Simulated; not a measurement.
# Ru(0001) + 1 layer Ir(111) / 4.0 Å vacuum / Ru(0001) under bias

What do a few layers of another metal do to the tunnel current? Case: Ru(0001) + 1 layer Ir(111) / 4.0 Å vacuum / Ru(0001).

Method: plane-wave DFT, PBE, PAW files; density and current solved under bias between two reservoirs (Landauer), atoms on ideal sites; PAW set soft_1.

## (1) The structure

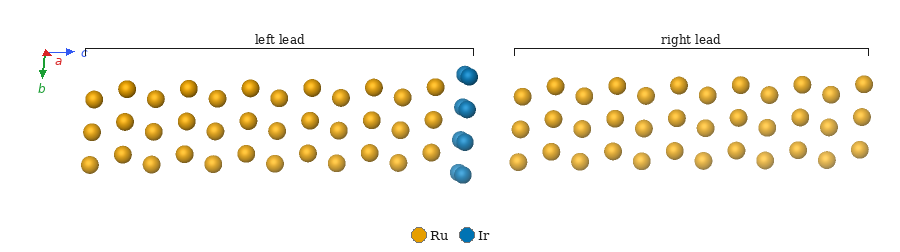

Start, viewed from the side, with the c axis across the page; ruthenium orange, iridium blue. 1×3×1 cells are drawn. Some periodic images of atoms are drawn too.

The cell holds 25 atoms: 24 Ru and 1 Ir. Its edges and angles: a = 2.706 Å, b = 2.706 Å, c = 67.287 Å, α = 90.0°, β = 90.0°, γ = 120.0°. It derives from Ru and Ir. Regions: left lead, 13 atoms (12 Ru and 1 Ir); right lead, 12 atoms (12 Ru). Vacuum lies along c.

## (2) Under bias

The density is solved on a 8×8 mesh with one point along the slab's normal, since vacuum closes the cell; the transmission takes a finer 18×18 mesh, because tunnelling weighs small parts of the zone. The current is taken at 300 K, and the energy step of 0.036 eV resolves that Fermi function; the density is filled with the wider smearing of 0.1 eV, which the coarser mesh needs. The outer part of each lead acts as a reservoir. Both signs of the bias are run because the two electrodes differ.

The input, input.yaml:

```yaml
crystal:
  lattice:
    - [2.7058, 0.0, 0.0]
    - [-1.3529, 2.3432915376, 0.0]
    - [0.0, 0.0, 67.2871537296]
  atoms:
    - { symbol: Ru, position: [0.3333333333, 0.6666666667, 0.1040317447] }
    - { symbol: Ru, position: [0.6666666667, 0.3333333333, 0.1358498538] }
    - { symbol: Ru, position: [0.3333333333, 0.6666666667, 0.167667963] }
    - { symbol: Ru, position: [0.6666666667, 0.3333333333, 0.1994860721] }
    - { symbol: Ru, position: [0.3333333333, 0.6666666667, 0.2313041812] }
    - { symbol: Ru, position: [0.6666666667, 0.3333333333, 0.2631222903] }
    - { symbol: Ru, position: [0.3333333333, 0.6666666667, 0.2949403995] }
    - { symbol: Ru, position: [0.6666666667, 0.3333333333, 0.3267585086] }
    - { symbol: Ru, position: [0.3333333333, 0.6666666667, 0.3585766177] }
    - { symbol: Ru, position: [0.6666666667, 0.3333333333, 0.3903947268] }
    - { symbol: Ru, position: [0.3333333333, 0.6666666667, 0.422212836] }
    - { symbol: Ru, position: [0.6666666667, 0.3333333333, 0.4540309451] }
    - { symbol: Ir, position: [0.0, 0.0, 0.4865223436] }
    - { symbol: Ru, position: [0.3333333333, 0.6666666667, 0.5459690549] }
    - { symbol: Ru, position: [0.6666666667, 0.3333333333, 0.577787164] }
    - { symbol: Ru, position: [0.3333333333, 0.6666666667, 0.6096052732] }
    - { symbol: Ru, position: [0.6666666667, 0.3333333333, 0.6414233823] }
    - { symbol: Ru, position: [0.3333333333, 0.6666666667, 0.6732414914] }
    - { symbol: Ru, position: [0.6666666667, 0.3333333333, 0.7050596005] }
    - { symbol: Ru, position: [0.3333333333, 0.6666666667, 0.7368777097] }
    - { symbol: Ru, position: [0.6666666667, 0.3333333333, 0.7686958188] }
    - { symbol: Ru, position: [0.3333333333, 0.6666666667, 0.8005139279] }
    - { symbol: Ru, position: [0.6666666667, 0.3333333333, 0.832332037] }
    - { symbol: Ru, position: [0.3333333333, 0.6666666667, 0.8641501462] }
    - { symbol: Ru, position: [0.6666666667, 0.3333333333, 0.8959682553] }
kpoints:
  mp_grid: { grid: [8, 8, 1] }
hamiltonian:
  xc: pbe
  pseudopotentials: { kind: paw, paw: { folder: soft_1 } }
scf:
  occupations: { method: fermi_dirac, width: 0.1 }
  max_iter: 80
output:
  current_voltage:
    leads: [[5, 7], [18, 20]]
    bias: [0.5, -0.5, 1.0, -1.0]
    kmesh: [18, 18]
    de: 0.036
    electrode_ends: [12, 13]
  write_potential: true
  write_density: true
  volumetric_format: npy
  elf: true
```

Started as:

```sh
$ dft run input.yaml --threads 4 --pin off --max-ram 15360MiB --backend cpu --events-out ev --progress --plain --runs-dir out
```

Numbers of over 12 decimals in the logs are rounded to 6 here.

Log:

```text
Engine: dft, aarch64-unknown-linux-gnu
Pseudopotentials: kind: paw
Pseudopotential: Ru, paw, valence charge 16, recommended cutoff 420 eV (normal), soft_1/Ru.paw
Pseudopotential: Ir, paw, valence charge 17, recommended cutoff 420 eV (normal), soft_1/Ir.paw
Functional definition: PBE
  parameter kappa = 0.804
  parameter beta = 0.066725
  exchange = pbe_x(kappa = kappa, mu = beta*pi^2/3)
  correlation = pbe_c(beta = beta)
Crystal: 25 atoms, lattice volume = 426.633 Å³
Basis set: ecut = 420 eV, 8415 PW (Γ)
Bands: 241, of which v1, the nominal top of the filled ones, is band 201 counted from 1 (200 counted from 0)
Symmetry: 6 space group operations
Space group: P3m1 (ITA 156), of the structure as read, at distance tolerance 7.5e-5 Å
k-points: 10 of 64 (time reversal used)
Non-local potential: Ru, projectors of the file, l = 0: 3, l = 1: 2, l = 2: 2, l = 3: 1
Non-local potential: Ir, projectors of the file, l = 0: 3, l = 1: 2, l = 2: 2, l = 3: 1
PAW form: soft (Blöchl's): semilocal exchange-correlation on the pseudo side does not see the compensation charge
PAW one-centre angular grid: Ru, 590 points (default); XC on 64 Gauss nodes
PAW one-centre angular grid: Ir, 590 points (default); XC on 64 Gauss nodes
Initial wavefunctions: pseudopotential atomic-orbital guess
Functional: x = pbe(κ = 0.804, μ = 0.219515), c = pbe(β = 0.066725)
SCF iter   1: F=—  HF=-153038.935873 eV  |F-HF|=—  |Δ(HF+E_count)|=         —  Δρ=1.09e-1  dr2=1.20e2  ethr=3.10e-3  ⟨swp⟩=7.0  Hψ=8987  notcnv=0  defer=11
preconditioner: auto → LDOS  [metal: Δε(μ)=0.013 eV  Ē_g=5.316 eV  σ=0.100 eV  W_gap=0.03  n_scr=98 (ndim 8)  ℏωp=25.5 eV  f_vac=0.174  D(μ)=18.60/eV (n_scr^D=162)  β→1.0]
SCF iter   2: F=—  HF=-153040.550537 eV  |F-HF|=—  |Δ(HF+E_count)|=    1.61e0  Δρ=1.13e-1  dr2=1.01e2  ethr=3.10e-3  ⟨swp⟩=3.6  Hψ=6558  notcnv=0  defer=23
SCF iter   3: F=—  HF=-153023.246459 eV  |F-HF|=—  |Δ(HF+E_count)|=    1.73e1  Δρ=7.07e-3  dr2=9.62e-1  ethr=3.10e-3  ⟨swp⟩=2.6  Hψ=5503  notcnv=0  defer=30
SCF iter   4: F=—  HF=-153023.190115 eV  |F-HF|=—  |Δ(HF+E_count)|=   5.63e-2  Δρ=2.12e-3  dr2=4.67e-2  ethr=2.40e-4  ⟨swp⟩=2.0  Hψ=3761  notcnv=0  defer=30
SCF iter   5: F=—  HF=-153023.185844 eV  |F-HF|=—  |Δ(HF+E_count)|=   4.27e-3  Δρ=8.51e-4  dr2=7.94e-3  ethr=1.16e-5  ⟨swp⟩=2.9  Hψ=4288  notcnv=0  defer=30
SCF iter   6: F=—  HF=-153023.185157 eV  |F-HF|=—  |Δ(HF+E_count)|=   6.87e-4  Δρ=3.50e-4  dr2=9.95e-4  ethr=1.98e-6  ⟨swp⟩=2.6  Hψ=3979  notcnv=0  defer=30
SCF iter   7: F=—  HF=-153023.185365 eV  |F-HF|=—  |Δ(HF+E_count)|=   2.08e-4  Δρ=1.30e-4  dr2=3.67e-4  ethr=2.48e-7  ⟨swp⟩=2.2  Hψ=3657  notcnv=0  defer=30
SCF iter   8: F=—  HF=-153023.185397 eV  |F-HF|=—  |Δ(HF+E_count)|=   3.22e-5  Δρ=7.79e-5  dr2=8.87e-5  ethr=9.15e-8  ⟨swp⟩=2.3  Hψ=3497  notcnv=0  defer=30
[...]
bias -1 V, iteration  8: dr2 1.89e-6 eV, mean Fermi level 17.6679 eV
bias -1 V, iteration  9: dr2 2.73e-7 eV, mean Fermi level 17.6679 eV
bias -1 V, iteration 10: dr2 3.84e-8 eV, mean Fermi level 17.6679 eV
transmission: 178 of 1776 steps passed
transmission: 356 of 1776 steps passed
[...]
transmission: 1776 of 1776 steps passed
WARN: The output density's exchange-correlation potential varies sharply where the density is thin. Do not read a vacuum level from v_tot or v_xc, or from such a field of the output density. On a cell that repeats whose density bears no net charge and no dipole along the vacuum's axis use v_es (v_loc + v_h of the components); under efield.dipole_correction with no amplitude use v_es + v_field, which holds any externa [...]
SCF converged after 12 iterations
Free energy (F): -153023.185805 eV
Harris-Foulkes:  -153023.185805 eV  (|F-HF|=4.23e-8)
Internal energy: -153022.462928 eV  (E = F + TS)
E sigma→0 (E₀):  -153022.824366 eV
Entropy (-TS):   -0.722877 eV (-28.915 meV/atom)
Fermi energy:    17.628091 eV
--- Per-component energies (eV) ---
  E_band       = -3713.923244
  E_kinetic    = 11575.067257
  E_local      = -734546.929565  (includes V_loc(G=0)·N_el)
  E_nonlocal   = 10094.960593
  E_hartree    = 360859.642821
  E_xc         = -4305.567886
  E_vxc        = -5409.794181  (∫ρ·V_xc dr)
  E_paw        = -93301.982662  (= ΣΔE_a)
  E_vpaw       = -7146.474897  (= ΣTr[D̂ρ^β])
  E_aug_tail   = 0.015360  (compensation charges beyond the density's cutoff)
  E_ewald      = 296602.331155
  E_smearing   = -0.722877  (= −TS)
  E_closure    = -0.000000  (closes the sum)
  Σ components = -153023.185805   (vs F -153023.185805, Δ=0.00e0)
--- Band table (eV; the first three rows and the last of 10) ---
  k-point 0: bands = [... 197 lower, 16.6196, 16.6196, 16.6267, 16.6267, 16.7899, 16.9397, 16.9397, 16.9618, ... 36 higher]
  k-point 1: bands = [... 197 lower, 16.2110, 16.2166, 16.2616, 16.2897, 16.4661, 16.5186, 16.6320, 16.6347, ... 36 higher]
  k-point 2: bands = [... 197 lower, 16.8555, 16.9114, 16.9358, 17.0116, 17.0190, 17.0708, 17.1453, 17.1769, ... 36 higher]
  k-point 9: bands = [... 197 lower, 18.2799, 18.2996, 18.3036, 18.5468, 18.5492, 18.5730, 18.5842, 18.6163, ... 36 higher]
--- Current–voltage curve ---
  leads      : [5, 7] from 7.00 to 30.55 and [18, 20] from 36.74 to 60.29 Å, reservoirs outside 21.99 and 45.30
  electrodes : end at 32.74 and 36.74 Å
  density    : 445 bands, filled at a thermal energy of 1.000e-1 eV; current at 300 K
  bias (V)   current (A)   every other point   every other energy   edges, levels   drop (V)   electrons moved   misfit (meV)   iterations
        +0      0.0000e0            0.0000e0             0.0000e0        0.0000e0     +0.000            0.00e0           65.9   7
      +0.5     8.9686e-6           9.0158e-6            9.0057e-6       1.5537e-7     +0.374           3.83e-3           44.9   11
      -0.5    -9.1711e-6          -9.1975e-6           -9.1551e-6       4.1944e-8     -0.405          -5.89e-3           69.8   9
        +1     1.5685e-5           1.6078e-5            1.5690e-5       4.0585e-7     +0.805           1.02e-2           57.4   10
        -1    -1.6146e-5          -1.6087e-5           -1.6126e-5       5.8267e-8     -0.754          -6.36e-3          108.1   10
  At 0 V the conductance is 1.9604e-5 S, 3.0919e14 S/m².
```

Wall time 21 min (4 threads of Arm Neoverse V1, shared host); peak memory 5 GiB; 72 min of CPU time.

Numbers from this step:

```yaml
free_energy: -153023.1858 eV
energy_at_zero_smearing: -153022.8244 eV
fermi_energy: 17.63 eV
conductance_at_0_v: 3.09e14 S/m²
conductance_at_0_v_per_cell: 0.2530 G₀
current_at_0p5_v: 8.97e-6 A
voltage_drop_at_0p5_v: 0.3744 V
current_at_minus_0p5_v: -9.17e-6 A
voltage_drop_at_minus_0p5_v: -0.4049 V
current_at_1_v: 1.57e-5 A
voltage_drop_at_1_v: 0.8052 V
current_at_minus_1_v: -1.61e-5 A
voltage_drop_at_minus_1_v: -0.7537 V
cell_area: 6.340 Å²
i_v_at_the_lowest_positive_bias_per_cell: 0.2315 G₀
```

Cell area 6.340 Å². Table of current through one cell, I by bias:

```
bias (V)  current through one cell, I (μA)
  -1.000                             -16.1
  -0.500                             -9.17
   0.000                                 0
   0.500                              8.97
   1.000                              15.7
```

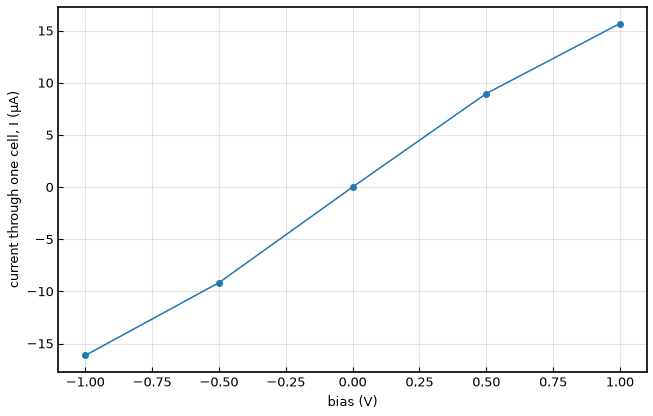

Current through one cell, I, plotted against bias.

Curves for up to five of the biases; the window between the two Fermi levels is ±V/2. The transmission per spin, zone mean by energy, zero at the mean Fermi level; read off at these points:

```
energy (eV)    0 V  0.5 V  -0.5 V    1 V   -1 V
     -0.792      -      -       -  0.140  0.163
     -0.648      -      -       -  0.136  0.146
     -0.504      -  0.243   0.188  0.185  0.179
     -0.360      -  0.256   0.245  0.169  0.207
     -0.216  0.233  0.245   0.231  0.187  0.236
     -0.072  0.277  0.219   0.255  0.216  0.218
      0.000  0.241  0.210   0.204  0.200  0.215
      0.036  0.260  0.245   0.250  0.238  0.197
      0.072  0.251  0.240   0.257  0.252  0.188
      0.144  0.291  0.243   0.263  0.213  0.204
      0.216  0.236  0.230   0.253  0.201  0.207
      0.360      -  0.273   0.225  0.148  0.188
      0.504      -  0.218   0.172  0.230  0.172
      0.648      -      -       -  0.228  0.212
      0.792      -      -       -  0.221  0.188
```

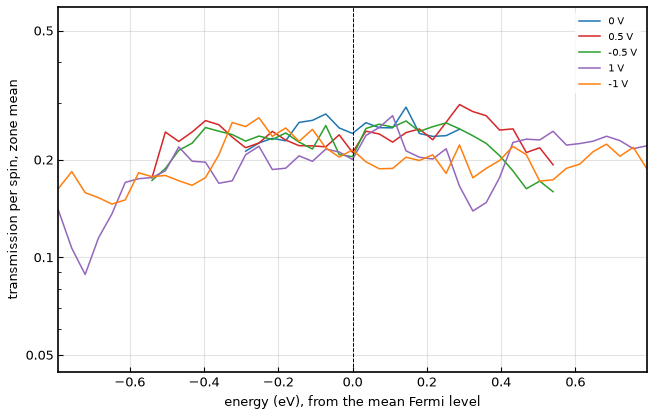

Transmission per spin, zone mean against energy.

Table of open channels of the leads at 0 V, zone mean by energy, zero at the Fermi level:

```
energy (eV)  channels left  channels right
     -0.288           1.34            1.34
     -0.252           1.34            1.34
     -0.216           1.38            1.38
     -0.180           1.40            1.41
     -0.144           1.38            1.52
     -0.108           1.49            1.45
     -0.072           1.45            1.45
     -0.036           1.43            1.43
      0.000           1.40            1.41
      0.036           1.41            1.41
      0.072           1.41            1.41
      0.108           1.41            1.41
      0.144           1.40            1.40
      0.180           1.28            1.28
      0.216           1.28            1.30
      0.252           1.30            1.30
      0.288           1.30            1.27
```

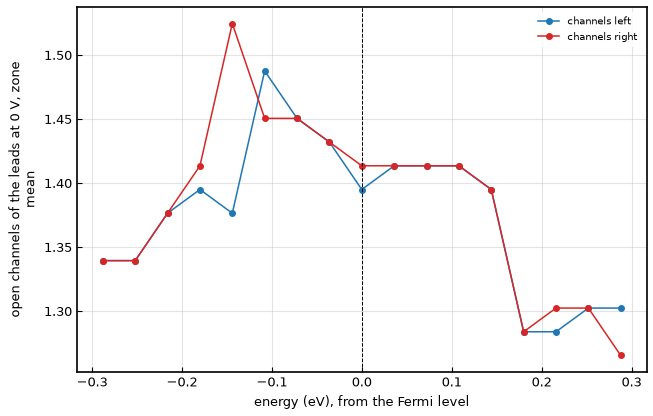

Open channels of the leads at 0 V, zone mean against energy.

The Hartree potential energy less that at 0 V, planar mean (0.5 V) oscillates, so the rows of the table below give means over windows of 10 Å about each position, cut where the curve ends. Its maxima inside the range that stand out by 2 % of the span (Å: eV): 6.0: 0.248, 30.6: 0.168, 38.2: -0.133. Its minima: 29.7: 0.142, 36.9: -0.203, 61.3: -0.257.

Hartree potential energy less that at 0 V, planar mean against z; means over each step:

```
z (Å)  0.5 V (eV)  -0.5 V (eV)  1 V (eV)  -1 V (eV)
    0       0.114       -0.114     0.231     -0.209
   10       0.240       -0.238     0.485     -0.461
   20       0.193       -0.209     0.411     -0.403
   30       0.139       -0.162     0.292     -0.302
   40      -0.158        0.191    -0.354      0.300
   50      -0.224        0.226    -0.459      0.453
   60      -0.233        0.235    -0.462      0.486
```

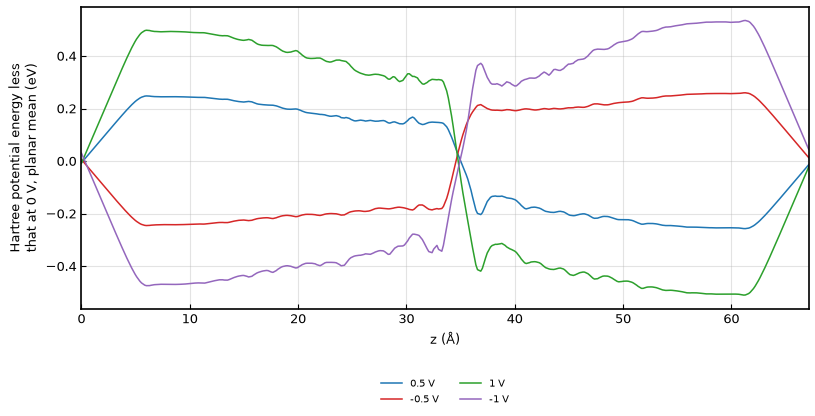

Hartree potential energy less that at 0 V, planar mean, plotted against z.

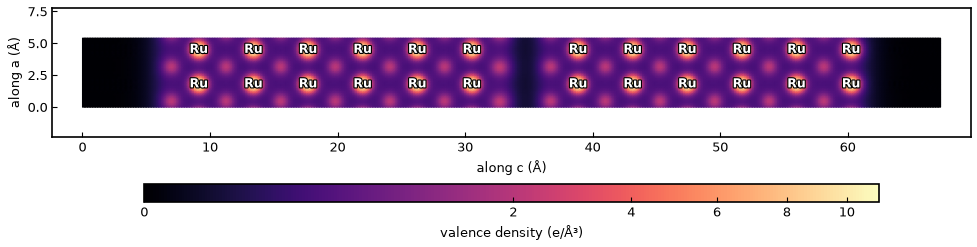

Valence density in the ca plane at fractional y = 0.333, with atoms of Ru within 0.2 Å of it. It is the smooth field of the valence electrons, not physical close to the nuclei. The colour scale is stretched toward low values.

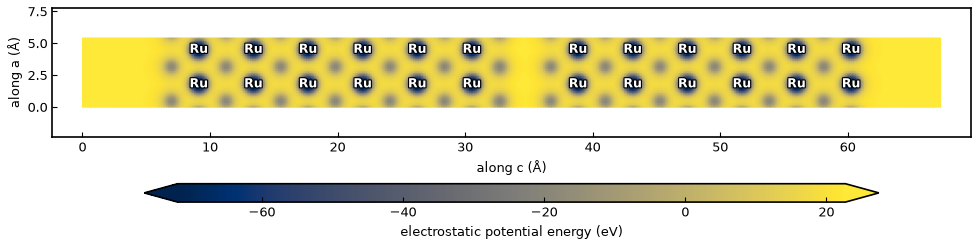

Electrostatic potential energy in the ca plane at fractional y = 0.333, with atoms of Ru within 0.2 Å of it. With pseudopotentials it is smooth inside the atoms' cores, unlike the true potential.

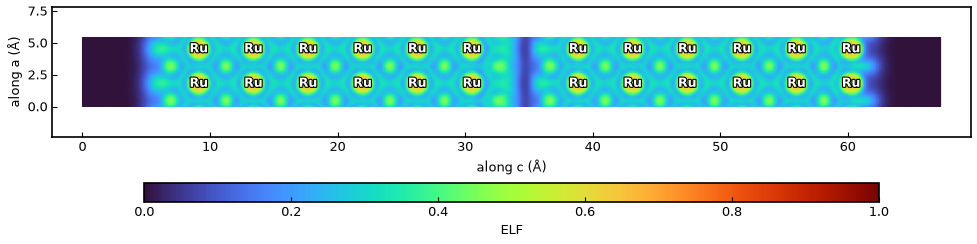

ELF in the ca plane at fractional y = 0.333, with atoms of Ru within 0.2 Å of it. It is the smooth field of the valence electrons, not physical close to the nuclei.

The biased cycles converged, and the potential of a lead differs from one period to the next by at most 108 meV, more than the few hundredths of an eV wanted.

By hand: at 1 V the transmission averages 0.203 per spin between −V/2 and V/2, so I ≈ G0 T V = 7.748×10⁻⁵ S × 0.203 × 1 V = 1.6e-5 A, against 1.6e-5 A from the program's sum.

## (3) Slope of the curve

This step: plane-wave DFT, PBE, PAW files; density and current solved under bias between two reservoirs (Landauer), differences of the sweep; PAW set soft_1.

Table of dI/dV by differences by bias:

```
bias (V)  dI/dV by differences (G0 a cell)
  -0.750                             0.180
  -0.250                             0.237
   0.250                             0.232
   0.750                             0.173
```

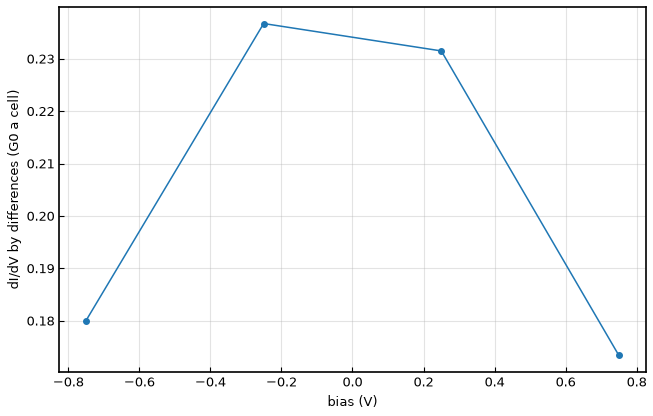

dI/dV by differences, plotted against bias.

Rectification, by row:

```
|V| (V)  I(+V) / |I(-V)|
    0.5           0.9779
      1           0.9714
```

## (4) Outcome

| Item | Value |
| --- | --- |
| conductance at 0 V | 3.1e14 S/m² |
| current density at -1 V | -2.55e14 A/m² |
| current density at -0.5 V | -1.45e14 A/m² |
| current density at 0.5 V | 1.41e14 A/m² |
| current density at 1 V | 2.47e14 A/m² |
| voltage drop at 1 V | 0.805 V |

What this shows: The junction passes 2.5e14 A/m² at 1 V and has a conductance of 3.1e14 S/m² at 0 V. With 0.25 G0 per surface cell the junction lies between tunnelling and contact. 80.5 % of the bias falls between the cuts in the two leads at 1 V, the rest at the reservoirs. From 0.5 to 1 V in size, I/V changes by a factor of 0.87 on the positive branch (near linear) and 0.88 on the negative one (near linear). At ±1 V the two directions differ by 2.9 % (0.052 % on the half mesh), too little to show a rectification. The leads' potential fails to repeat by up to 108 meV, more than the few hundredths of an eV wanted. On every other k-point the current differs by up to 2.5 % (at 1 V), a sign, though no proof, that the mesh serves. Spin-orbit coupling is left out, which matters for Ir. Ir(111) is compressed by 0.33 % in plane to fit Ru(0001).

[Logs are printed without paths, hosts, clocks, repeated set-up lines and the standing remarks that a program may print on its own settings, such as how far it seeks lower states.]

[Hosts, paths, dates, database ids (printed as entryN), source tags and the programs' standing remarks are cut or masked in the printed files.]
